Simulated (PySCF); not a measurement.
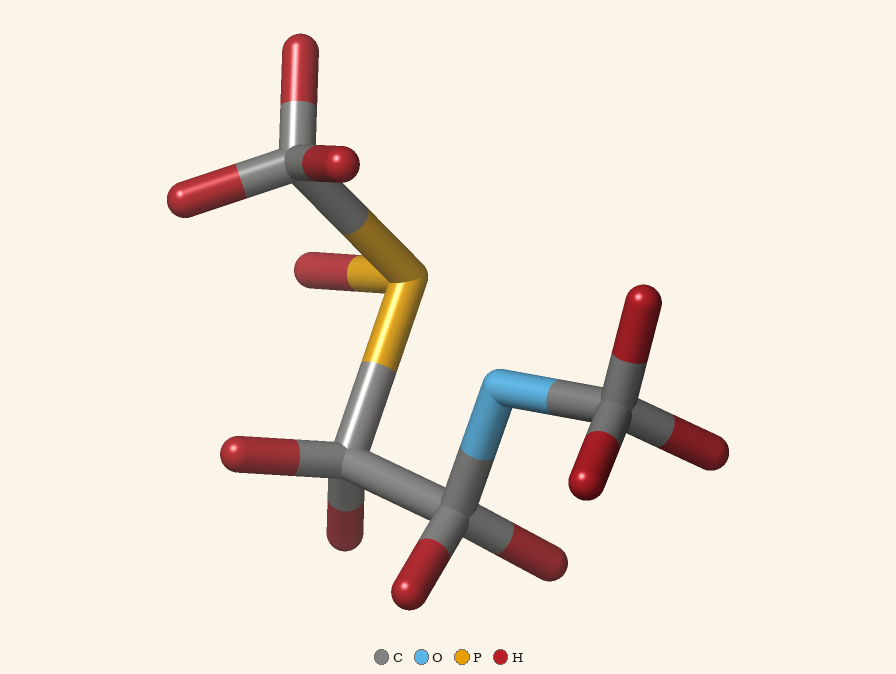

The geometry was computed by an optimisation with GFN2-xTB. No frequency run is at hand to confirm it as a minimum. Level of theory: PBE0/def2-SVPD, gas phase (PySCF 2.14.0). Excitations: vertical, linear response.

Computed properties:

The species is C₄H₁₁OP (`COCCPC`).
- dipole moment: 1.90 D
- HOMO energy (Kohn–Sham orbital): −6.39 eV
- LUMO energy (Kohn–Sham orbital): 0.71 eV
- HOMO–LUMO gap: 7.10 eV
- mean static polarisability: 82.2 bohr³
- lowest vertical singlet excitation: 6.12 eV
- its oscillator strength: 0.013
- brightest of the 8 lowest singlets: 7.01 eV
- its oscillator strength: 0.09

The geometry is semi-empirical. Around P such bond lengths and angles can be off by a tenth of an ångström or more and by several degrees, and values that hang on the shape move with them.

Cost: the TDDFT PBE0/def2-SVPD run behind this (17 atoms in its input) needed 88 s on one thread (processor not recorded).
